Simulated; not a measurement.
# Run report: SnH$_{4}$O$_{3}$, molecular dynamics (part 1 of 3)

System: SnH$_{4}$O$_{3}$.
Method: RKS PBE-D4/def2-SVP.

It belongs to a series of runs on one base structure; here: dynamics from the last frame of an earlier run. Figures and captions count atoms from 1; the log counts them from 0 in places.

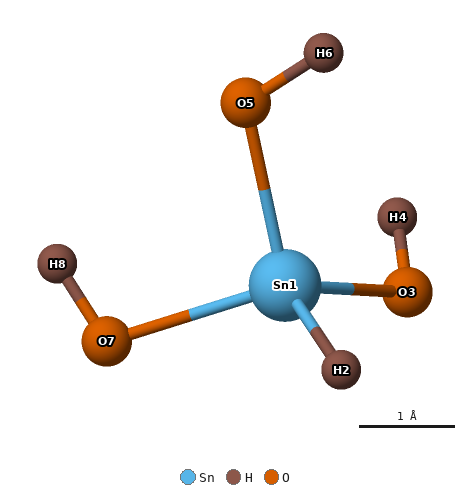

*The starting structure (ball-and-stick view, seen at a tilt; atoms are numbered from 1 in the order of the input). Sticks mark near contacts.*

### Results in brief

```csv
quantity,value
outcome,finished
mean temperature over the second half,2046 K
trajectory,"250 steps, 250 fs"
ensemble,nvt_langevin
temperature in the input,3000.0 K
time step,1.0 fs
potential energy (last step),−12025.3757 eV
mean-field energy (last step),−12025.2407 eV
largest force (length of the vector) (last step),6.724 eV/Å
hardware,"2 threads of Arm Neoverse V1, 24 GiB of memory available, shared host"
wall time,5.3 min (CPU time 10 min)
peak memory,0.12 GiB
```

So short a trajectory is not equilibrated. The logged temperature at the start can lie below the typed one, since it is counted over all degrees of freedom. The temperature stays far from the 3000 K of the thermostat over the second half: the run isn't equilibrated.

### Input
```yaml
crystal:
  periodic: [false, false, false]
  atoms:
    - { symbol: Sn, position_ang: [-0.010282, -0.112433, 0.332093] }
    - { symbol: H, position_ang: [0.195256, 0.185274, 1.994833] }
    - { symbol: O, position_ang: [1.69959, 0.157842, -0.630378] }
    - { symbol: H, position_ang: [1.52615, 0.391982, -1.566103] }
    - { symbol: O, position_ang: [-1.440788, 1.018159, -0.523321] }
    - { symbol: H, position_ang: [-1.273227, 2.039398, -0.422768] }
    - { symbol: O, position_ang: [-0.945105, -1.862331, 0.157063] }
    - { symbol: H, position_ang: [-1.61629, -1.752435, -0.563044] }
basis:
  gaussian: { orbitals: def2-SVP }
hamiltonian:
  xc: pbe
  dispersion: d4
md:
  timestep: 1.0
  n_steps: 250
  ensemble: nvt_langevin
  temperature: 3000.0
  initial_velocities: maxwell_boltzmann
  seed: 642580
  friction: 0.001
  masses: [{ species: H, mass: 10.0 }]
```

Run as:
```bash
dft run input.yaml --threads 2 --pin off --max-ram 3072MiB --backend cpu --events-out ev --progress --plain --runs-dir out
```

### The program's output
```
Engine: dft, aarch64-unknown-linux-gnu
Functional definition: PBE
  parameter kappa = 0.804
  parameter beta = 0.06672455060314922
  exchange = pbe_x(kappa = kappa, mu = beta*pi^2/3)
  correlation = pbe_c(beta = beta)
952 factors; their error is unknown
mean field evaluation 1: about -12010.2069 eV, gradient 9.5e1 eV
mean field evaluation 2: about -11897.3239 eV, gradient 2.3e2 eV
mean field evaluation 4: about -12023.7190 eV, gradient 3.9e1 eV
mean field evaluation 8: about -12026.6574 eV, gradient 2.3e-1 eV
mean field evaluation 16: about -12026.6374 eV, gradient 7.5e-5 eV
mean field -12026.63739423 eV, -441.9707722902 hartree, gradient 7.5e-5 eV, S^2 0.000000; 0 other end points of the search recorded, 0 dependent functions left out
the calculation of the forces begins
reference -12026.63743435 eV, -441.9707737648 hartree; 25, 25 occupied and 63, 63 virtual orbitals, 952 factors
md step     0: t =     0.00 fs  T =  2625.0 K  F+E_penalty+E_count = -12026.77370229 eV  E_kin = 2.714460 eV  (26 SCF iters)
these checks for a lower state are left out or cut short: starts, cluster_reference, orbital_swaps, neighbouring_geometries, increment
952 factors; their error is unknown
mean field -12026.54772688 eV, -441.9674770761 hartree, gradient 1.5e-5 eV, S^2 0.000000; 0 other end points of the search recorded, 0 dependent functions left out
the calculation of the forces begins
reference -12026.54776694 eV, -441.9674785483 hartree; 25, 25 occupied and 63, 63 virtual orbitals, 952 factors
md step     1: t =     1.00 fs  T =  2521.1 K  F+E_penalty+E_count = -12026.68350843 eV  E_kin = 2.607055 eV  (28 SCF iters, 3 dispersion substeps)
[... from here on the SCF iterations and repeated set-up lines of each step are left out, up to the last step ...]
md step     2: t =     2.00 fs  T =  2357.5 K  F+E_penalty+E_count = -12026.55189929 eV  E_kin = 2.437804 eV  (28 SCF iters, 3 dispersion substeps)
md step     3: t =     3.00 fs  T =  2160.1 K  F+E_penalty+E_count = -12026.39958489 eV  E_kin = 2.233762 eV  (28 SCF iters, 3 dispersion substeps)
md step     4: t =     4.00 fs  T =  2016.0 K  F+E_penalty+E_count = -12026.25163522 eV  E_kin = 2.084751 eV  (29 SCF iters, 3 dispersion substeps)
md step     5: t =     5.00 fs  T =  1863.2 K  F+E_penalty+E_count = -12026.13371202 eV  E_kin = 1.926661 eV  (29 SCF iters, 3 dispersion substeps)
md step     6: t =     6.00 fs  T =  1824.9 K  F+E_penalty+E_count = -12026.07312321 eV  E_kin = 1.887096 eV  (29 SCF iters, 3 dispersion substeps)
md step     7: t =     7.00 fs  T =  1851.2 K  F+E_penalty+E_count = -12026.07804846 eV  E_kin = 1.914331 eV  (29 SCF iters, 3 dispersion substeps)
md step     8: t =     8.00 fs  T =  1916.1 K  F+E_penalty+E_count = -12026.12946564 eV  E_kin = 1.981429 eV  (28 SCF iters, 3 dispersion substeps)
md step     9: t =     9.00 fs  T =  2030.2 K  F+E_penalty+E_count = -12026.19179652 eV  E_kin = 2.099392 eV  (29 SCF iters, 3 dispersion substeps)
md step    10: t =    10.00 fs  T =  2051.7 K  F+E_penalty+E_count = -12026.22819254 eV  E_kin = 2.121660 eV  (29 SCF iters, 3 dispersion substeps)
md step    11: t =    11.00 fs  T =  2074.6 K  F+E_penalty+E_count = -12026.21254408 eV  E_kin = 2.145268 eV  (29 SCF iters, 3 dispersion substeps)
md step    12: t =    12.00 fs  T =  2013.4 K  F+E_penalty+E_count = -12026.12351222 eV  E_kin = 2.082002 eV  (29 SCF iters, 3 dispersion substeps)
md step    13: t =    13.00 fs  T =  1893.4 K  F+E_penalty+E_count = -12025.95255761 eV  E_kin = 1.957902 eV  (29 SCF iters, 3 dispersion substeps)
md step    14: t =    14.00 fs  T =  1651.3 K  F+E_penalty+E_count = -12025.71160392 eV  E_kin = 1.707550 eV  (29 SCF iters, 3 dispersion substeps)
md step    15: t =    15.00 fs  T =  1399.0 K  F+E_penalty+E_count = -12025.44708345 eV  E_kin = 1.446665 eV  (29 SCF iters, 3 dispersion substeps)
md step    16: t =    16.00 fs  T =  1253.9 K  F+E_penalty+E_count = -12025.22959432 eV  E_kin = 1.296680 eV  (29 SCF iters, 3 dispersion substeps)
md step    17: t =    17.00 fs  T =  1124.5 K  F+E_penalty+E_count = -12025.12400866 eV  E_kin = 1.162855 eV  (30 SCF iters, 3 dispersion substeps)
md step    18: t =    18.00 fs  T =  1146.0 K  F+E_penalty+E_count = -12025.15641916 eV  E_kin = 1.185100 eV  (28 SCF iters, 3 dispersion substeps)
md step    19: t =    19.00 fs  T =  1264.5 K  F+E_penalty+E_count = -12025.27789825 eV  E_kin = 1.307571 eV  (30 SCF iters, 3 dispersion substeps)
md step    20: t =    20.00 fs  T =  1414.5 K  F+E_penalty+E_count = -12025.40589359 eV  E_kin = 1.462685 eV  (29 SCF iters, 3 dispersion substeps)
md step    21: t =    21.00 fs  T =  1486.1 K  F+E_penalty+E_count = -12025.48827893 eV  E_kin = 1.536771 eV  (29 SCF iters, 3 dispersion substeps)
md step    22: t =    22.00 fs  T =  1560.9 K  F+E_penalty+E_count = -12025.51699592 eV  E_kin = 1.614067 eV  (28 SCF iters, 3 dispersion substeps)
md step    23: t =    23.00 fs  T =  1545.1 K  F+E_penalty+E_count = -12025.49708167 eV  E_kin = 1.597759 eV  (28 SCF iters, 3 dispersion substeps)
md step    24: t =    24.00 fs  T =  1536.6 K  F+E_penalty+E_count = -12025.44311487 eV  E_kin = 1.589006 eV  (28 SCF iters, 3 dispersion substeps)
md step    25: t =    25.00 fs  T =  1462.9 K  F+E_penalty+E_count = -12025.36931039 eV  E_kin = 1.512773 eV  (29 SCF iters, 3 dispersion substeps)
md step    26: t =    26.00 fs  T =  1393.9 K  F+E_penalty+E_count = -12025.28537723 eV  E_kin = 1.441423 eV  (29 SCF iters, 3 dispersion substeps)
md step    27: t =    27.00 fs  T =  1303.6 K  F+E_penalty+E_count = -12025.21184608 eV  E_kin = 1.348064 eV  (29 SCF iters, 3 dispersion substeps)
md step    28: t =    28.00 fs  T =  1313.2 K  F+E_penalty+E_count = -12025.16381705 eV  E_kin = 1.357919 eV  (29 SCF iters, 3 dispersion substeps)
md step    29: t =    29.00 fs  T =  1322.4 K  F+E_penalty+E_count = -12025.15100497 eV  E_kin = 1.367446 eV  (29 SCF iters, 3 dispersion substeps)
md step    30: t =    30.00 fs  T =  1407.2 K  F+E_penalty+E_count = -12025.18420064 eV  E_kin = 1.455130 eV  (29 SCF iters, 3 dispersion substeps)
md step    31: t =    31.00 fs  T =  1524.2 K  F+E_penalty+E_count = -12025.27067027 eV  E_kin = 1.576111 eV  (29 SCF iters, 3 dispersion substeps)
md step    32: t =    32.00 fs  T =  1669.9 K  F+E_penalty+E_count = -12025.40505928 eV  E_kin = 1.726820 eV  (29 SCF iters, 3 dispersion substeps)
md step    33: t =    33.00 fs  T =  1845.0 K  F+E_penalty+E_count = -12025.57582180 eV  E_kin = 1.907846 eV  (29 SCF iters, 3 dispersion substeps)
md step    34: t =    34.00 fs  T =  2007.2 K  F+E_penalty+E_count = -12025.75667338 eV  E_kin = 2.075564 eV  (29 SCF iters, 3 dispersion substeps)
md step    35: t =    35.00 fs  T =  2149.1 K  F+E_penalty+E_count = -12025.91237937 eV  E_kin = 2.222361 eV  (29 SCF iters, 3 dispersion substeps)
md step    36: t =    36.00 fs  T =  2262.6 K  F+E_penalty+E_count = -12026.01545534 eV  E_kin = 2.339736 eV  (29 SCF iters, 3 dispersion substeps)
md step    37: t =    37.00 fs  T =  2306.4 K  F+E_penalty+E_count = -12026.03732910 eV  E_kin = 2.385018 eV  (29 SCF iters, 3 dispersion substeps)
md step    38: t =    38.00 fs  T =  2227.9 K  F+E_penalty+E_count = -12025.96303120 eV  E_kin = 2.303826 eV  (28 SCF iters, 3 dispersion substeps)
md step    39: t =    39.00 fs  T =  2126.7 K  F+E_penalty+E_count = -12025.79782318 eV  E_kin = 2.199190 eV  (29 SCF iters, 3 dispersion substeps)
md step    40: t =    40.00 fs  T =  1849.6 K  F+E_penalty+E_count = -12025.59108831 eV  E_kin = 1.912625 eV  (29 SCF iters, 3 dispersion substeps)
md step    41: t =    41.00 fs  T =  1703.9 K  F+E_penalty+E_count = -12025.43465000 eV  E_kin = 1.761946 eV  (29 SCF iters, 3 dispersion substeps)
md step    42: t =    42.00 fs  T =  1580.8 K  F+E_penalty+E_count = -12025.40160617 eV  E_kin = 1.634674 eV  (29 SCF iters, 3 dispersion substeps)
md step    43: t =    43.00 fs  T =  1618.6 K  F+E_penalty+E_count = -12025.49561892 eV  E_kin = 1.673775 eV  (29 SCF iters, 3 dispersion substeps)
md step    44: t =    44.00 fs  T =  1800.4 K  F+E_penalty+E_count = -12025.66577443 eV  E_kin = 1.861739 eV  (29 SCF iters, 3 dispersion substeps)
md step    45: t =    45.00 fs  T =  1972.8 K  F+E_penalty+E_count = -12025.83152641 eV  E_kin = 2.039989 eV  (29 SCF iters, 3 dispersion substeps)
md step    46: t =    46.00 fs  T =  1998.4 K  F+E_penalty+E_count = -12025.93167072 eV  E_kin = 2.066501 eV  (28 SCF iters, 3 dispersion substeps)
md step    47: t =    47.00 fs  T =  2063.8 K  F+E_penalty+E_count = -12025.95578477 eV  E_kin = 2.134095 eV  (28 SCF iters, 3 dispersion substeps)
md step    48: t =    48.00 fs  T =  2007.9 K  F+E_penalty+E_count = -12025.92051496 eV  E_kin = 2.076354 eV  (27 SCF iters, 3 dispersion substeps)
md step    49: t =    49.00 fs  T =  1917.3 K  F+E_penalty+E_count = -12025.84531143 eV  E_kin = 1.982629 eV  (28 SCF iters, 3 dispersion substeps)
md step    50: t =    50.00 fs  T =  1814.3 K  F+E_penalty+E_count = -12025.74074657 eV  E_kin = 1.876166 eV  (28 SCF iters, 3 dispersion substeps)
md step    51: t =    51.00 fs  T =  1686.8 K  F+E_penalty+E_count = -12025.61770290 eV  E_kin = 1.744270 eV  (28 SCF iters, 3 dispersion substeps)
md step    52: t =    52.00 fs  T =  1534.5 K  F+E_penalty+E_count = -12025.49847959 eV  E_kin = 1.586777 eV  (28 SCF iters, 3 dispersion substeps)
md step    53: t =    53.00 fs  T =  1509.7 K  F+E_penalty+E_count = -12025.41661069 eV  E_kin = 1.561133 eV  (28 SCF iters, 3 dispersion substeps)
md step    54: t =    54.00 fs  T =  1508.0 K  F+E_penalty+E_count = -12025.39251685 eV  E_kin = 1.559418 eV  (28 SCF iters, 3 dispersion substeps)
md step    55: t =    55.00 fs  T =  1561.6 K  F+E_penalty+E_count = -12025.44090178 eV  E_kin = 1.614853 eV  (28 SCF iters, 3 dispersion substeps)
md step    56: t =    56.00 fs  T =  1706.8 K  F+E_penalty+E_count = -12025.56432539 eV  E_kin = 1.764960 eV  (29 SCF iters, 3 dispersion substeps)
md step    57: t =    57.00 fs  T =  1796.5 K  F+E_penalty+E_count = -12025.72199753 eV  E_kin = 1.857711 eV  (28 SCF iters, 3 dispersion substeps)
md step    58: t =    58.00 fs  T =  2000.7 K  F+E_penalty+E_count = -12025.87574891 eV  E_kin = 2.068863 eV  (28 SCF iters, 3 dispersion substeps)
md step    59: t =    59.00 fs  T =  2082.7 K  F+E_penalty+E_count = -12025.99420046 eV  E_kin = 2.153675 eV  (28 SCF iters, 3 dispersion substeps)
md step    60: t =    60.00 fs  T =  2176.5 K  F+E_penalty+E_count = -12026.05259871 eV  E_kin = 2.250635 eV  (28 SCF iters, 3 dispersion substeps)
md step    61: t =    61.00 fs  T =  2089.6 K  F+E_penalty+E_count = -12026.03099537 eV  E_kin = 2.160801 eV  (28 SCF iters, 3 dispersion substeps)
md step    62: t =    62.00 fs  T =  1944.0 K  F+E_penalty+E_count = -12025.92696679 eV  E_kin = 2.010276 eV  (29 SCF iters, 3 dispersion substeps)
md step    63: t =    63.00 fs  T =  1866.2 K  F+E_penalty+E_count = -12025.75894509 eV  E_kin = 1.929798 eV  (29 SCF iters, 3 dispersion substeps)
md step    64: t =    64.00 fs  T =  1699.8 K  F+E_penalty+E_count = -12025.55779137 eV  E_kin = 1.757716 eV  (29 SCF iters, 3 dispersion substeps)
md step    65: t =    65.00 fs  T =  1430.8 K  F+E_penalty+E_count = -12025.38747584 eV  E_kin = 1.479529 eV  (29 SCF iters, 3 dispersion substeps)
md step    66: t =    66.00 fs  T =  1347.5 K  F+E_penalty+E_count = -12025.31488814 eV  E_kin = 1.393377 eV  (30 SCF iters, 3 dispersion substeps)
md step    67: t =    67.00 fs  T =  1356.1 K  F+E_penalty+E_count = -12025.34770910 eV  E_kin = 1.402283 eV  (29 SCF iters, 3 dispersion substeps)
md step    68: t =    68.00 fs  T =  1420.5 K  F+E_penalty+E_count = -12025.44847956 eV  E_kin = 1.468953 eV  (29 SCF iters, 3 dispersion substeps)
md step    69: t =    69.00 fs  T =  1561.0 K  F+E_penalty+E_count = -12025.56420403 eV  E_kin = 1.614219 eV  (29 SCF iters, 3 dispersion substeps)
md step    70: t =    70.00 fs  T =  1647.3 K  F+E_penalty+E_count = -12025.65550119 eV  E_kin = 1.703481 eV  (29 SCF iters, 3 dispersion substeps)
md step    71: t =    71.00 fs  T =  1745.5 K  F+E_penalty+E_count = -12025.70723589 eV  E_kin = 1.805036 eV  (29 SCF iters, 3 dispersion substeps)
md step    72: t =    72.00 fs  T =  1740.6 K  F+E_penalty+E_count = -12025.71235149 eV  E_kin = 1.799924 eV  (28 SCF iters, 3 dispersion substeps)
md step    73: t =    73.00 fs  T =  1752.8 K  F+E_penalty+E_count = -12025.66790050 eV  E_kin = 1.812514 eV  (28 SCF iters, 3 dispersion substeps)
md step    74: t =    74.00 fs  T =  1632.7 K  F+E_penalty+E_count = -12025.56913380 eV  E_kin = 1.688366 eV  (29 SCF iters, 3 dispersion substeps)
md step    75: t =    75.00 fs  T =  1472.8 K  F+E_penalty+E_count = -12025.42060565 eV  E_kin = 1.522970 eV  (29 SCF iters, 3 dispersion substeps)
md step    76: t =    76.00 fs  T =  1284.5 K  F+E_penalty+E_count = -12025.24231924 eV  E_kin = 1.328242 eV  (29 SCF iters, 3 dispersion substeps)
md step    77: t =    77.00 fs  T =  1154.6 K  F+E_penalty+E_count = -12025.08097651 eV  E_kin = 1.193983 eV  (29 SCF iters, 3 dispersion substeps)
md step    78: t =    78.00 fs  T =  1021.5 K  F+E_penalty+E_count = -12024.99853991 eV  E_kin = 1.056278 eV  (29 SCF iters, 3 dispersion substeps)
md step    79: t =    79.00 fs  T =  1056.2 K  F+E_penalty+E_count = -12025.04065886 eV  E_kin = 1.092195 eV  (28 SCF iters, 3 dispersion substeps)
md step    80: t =    80.00 fs  T =  1257.6 K  F+E_penalty+E_count = -12025.19425486 eV  E_kin = 1.300472 eV  (29 SCF iters, 3 dispersion substeps)
md step    81: t =    81.00 fs  T =  1468.1 K  F+E_penalty+E_count = -12025.40708470 eV  E_kin = 1.518141 eV  (29 SCF iters, 3 dispersion substeps)
md step    82: t =    82.00 fs  T =  1622.2 K  F+E_penalty+E_count = -12025.61271506 eV  E_kin = 1.677459 eV  (29 SCF iters, 3 dispersion substeps)
md step    83: t =    83.00 fs  T =  1738.4 K  F+E_penalty+E_count = -12025.76949497 eV  E_kin = 1.797668 eV  (29 SCF iters, 3 dispersion substeps)
md step    84: t =    84.00 fs  T =  1916.1 K  F+E_penalty+E_count = -12025.86415905 eV  E_kin = 1.981400 eV  (28 SCF iters, 3 dispersion substeps)
md step    85: t =    85.00 fs  T =  1984.1 K  F+E_penalty+E_count = -12025.89542922 eV  E_kin = 2.051752 eV  (29 SCF iters, 3 dispersion substeps)
md step    86: t =    86.00 fs  T =  1959.1 K  F+E_penalty+E_count = -12025.86717088 eV  E_kin = 2.025888 eV  (29 SCF iters, 3 dispersion substeps)
md step    87: t =    87.00 fs  T =  1857.4 K  F+E_penalty+E_count = -12025.79042345 eV  E_kin = 1.920666 eV  (29 SCF iters, 3 dispersion substeps)
md step    88: t =    88.00 fs  T =  1794.2 K  F+E_penalty+E_count = -12025.68650028 eV  E_kin = 1.855318 eV  (29 SCF iters, 3 dispersion substeps)
md step    89: t =    89.00 fs  T =  1718.9 K  F+E_penalty+E_count = -12025.59284696 eV  E_kin = 1.777500 eV  (28 SCF iters, 3 dispersion substeps)
md step    90: t =    90.00 fs  T =  1653.5 K  F+E_penalty+E_count = -12025.55434703 eV  E_kin = 1.709859 eV  (29 SCF iters, 3 dispersion substeps)
md step    91: t =    91.00 fs  T =  1741.8 K  F+E_penalty+E_count = -12025.58891772 eV  E_kin = 1.801166 eV  (29 SCF iters, 3 dispersion substeps)
md step    92: t =    92.00 fs  T =  1885.4 K  F+E_penalty+E_count = -12025.68770382 eV  E_kin = 1.949681 eV  (28 SCF iters, 3 dispersion substeps)
md step    93: t =    93.00 fs  T =  1946.3 K  F+E_penalty+E_count = -12025.82286848 eV  E_kin = 2.012641 eV  (28 SCF iters, 3 dispersion substeps)
md step    94: t =    94.00 fs  T =  2181.9 K  F+E_penalty+E_count = -12025.97048045 eV  E_kin = 2.256269 eV  (28 SCF iters, 3 dispersion substeps)
md step    95: t =    95.00 fs  T =  2366.6 K  F+E_penalty+E_count = -12026.11041866 eV  E_kin = 2.447221 eV  (28 SCF iters, 3 dispersion substeps)
md step    96: t =    96.00 fs  T =  2455.0 K  F+E_penalty+E_count = -12026.21919289 eV  E_kin = 2.538713 eV  (28 SCF iters, 3 dispersion substeps)
md step    97: t =    97.00 fs  T =  2464.2 K  F+E_penalty+E_count = -12026.28814809 eV  E_kin = 2.548141 eV  (28 SCF iters, 3 dispersion substeps)
md step    98: t =    98.00 fs  T =  2531.4 K  F+E_penalty+E_count = -12026.31567758 eV  E_kin = 2.617659 eV  (29 SCF iters, 3 dispersion substeps)
md step    99: t =    99.00 fs  T =  2505.0 K  F+E_penalty+E_count = -12026.29676162 eV  E_kin = 2.590340 eV  (28 SCF iters, 3 dispersion substeps)
md step   100: t =   100.00 fs  T =  2551.0 K  F+E_penalty+E_count = -12026.22880471 eV  E_kin = 2.637906 eV  (29 SCF iters, 3 dispersion substeps)
md step   101: t =   101.00 fs  T =  2419.2 K  F+E_penalty+E_count = -12026.12318569 eV  E_kin = 2.501610 eV  (29 SCF iters, 3 dispersion substeps)
md step   102: t =   102.00 fs  T =  2376.1 K  F+E_penalty+E_count = -12026.01525687 eV  E_kin = 2.457069 eV  (29 SCF iters, 3 dispersion substeps)
md step   103: t =   103.00 fs  T =  2276.8 K  F+E_penalty+E_count = -12025.95433772 eV  E_kin = 2.354425 eV  (28 SCF iters, 3 dispersion substeps)
md step   104: t =   104.00 fs  T =  2310.5 K  F+E_penalty+E_count = -12025.98563495 eV  E_kin = 2.389237 eV  (28 SCF iters, 3 dispersion substeps)
md step   105: t =   105.00 fs  T =  2355.1 K  F+E_penalty+E_count = -12026.10588795 eV  E_kin = 2.435410 eV  (29 SCF iters, 3 dispersion substeps)
md step   106: t =   106.00 fs  T =  2470.8 K  F+E_penalty+E_count = -12026.25829611 eV  E_kin = 2.555042 eV  (29 SCF iters, 3 dispersion substeps)
md step   107: t =   107.00 fs  T =  2538.2 K  F+E_penalty+E_count = -12026.37890588 eV  E_kin = 2.624738 eV  (29 SCF iters, 3 dispersion substeps)
md step   108: t =   108.00 fs  T =  2638.2 K  F+E_penalty+E_count = -12026.42166268 eV  E_kin = 2.728122 eV  (28 SCF iters, 3 dispersion substeps)
md step   109: t =   109.00 fs  T =  2625.5 K  F+E_penalty+E_count = -12026.37329653 eV  E_kin = 2.714993 eV  (28 SCF iters, 3 dispersion substeps)
md step   110: t =   110.00 fs  T =  2426.4 K  F+E_penalty+E_count = -12026.25391577 eV  E_kin = 2.509045 eV  (27 SCF iters, 3 dispersion substeps)
md step   111: t =   111.00 fs  T =  2254.9 K  F+E_penalty+E_count = -12026.10531971 eV  E_kin = 2.331798 eV  (28 SCF iters, 3 dispersion substeps)
md step   112: t =   112.00 fs  T =  2156.4 K  F+E_penalty+E_count = -12025.96759362 eV  E_kin = 2.229889 eV  (28 SCF iters, 3 dispersion substeps)
md step   113: t =   113.00 fs  T =  2022.0 K  F+E_penalty+E_count = -12025.86429222 eV  E_kin = 2.090945 eV  (28 SCF iters, 3 dispersion substeps)
md step   114: t =   114.00 fs  T =  2005.3 K  F+E_penalty+E_count = -12025.80598128 eV  E_kin = 2.073604 eV  (29 SCF iters, 3 dispersion substeps)
md step   115: t =   115.00 fs  T =  1968.4 K  F+E_penalty+E_count = -12025.78910474 eV  E_kin = 2.035440 eV  (29 SCF iters, 3 dispersion substeps)
md step   116: t =   116.00 fs  T =  1962.3 K  F+E_penalty+E_count = -12025.80139538 eV  E_kin = 2.029176 eV  (28 SCF iters, 3 dispersion substeps)
md step   117: t =   117.00 fs  T =  2054.2 K  F+E_penalty+E_count = -12025.82098448 eV  E_kin = 2.124256 eV  (29 SCF iters, 3 dispersion substeps)
md step   118: t =   118.00 fs  T =  2063.6 K  F+E_penalty+E_count = -12025.82998875 eV  E_kin = 2.133978 eV  (29 SCF iters, 3 dispersion substeps)
md step   119: t =   119.00 fs  T =  2092.1 K  F+E_penalty+E_count = -12025.82387893 eV  E_kin = 2.163393 eV  (28 SCF iters, 3 dispersion substeps)
md step   120: t =   120.00 fs  T =  2040.2 K  F+E_penalty+E_count = -12025.80334127 eV  E_kin = 2.109767 eV  (29 SCF iters, 3 dispersion substeps)
md step   121: t =   121.00 fs  T =  1978.1 K  F+E_penalty+E_count = -12025.76795436 eV  E_kin = 2.045480 eV  (29 SCF iters, 3 dispersion substeps)
```
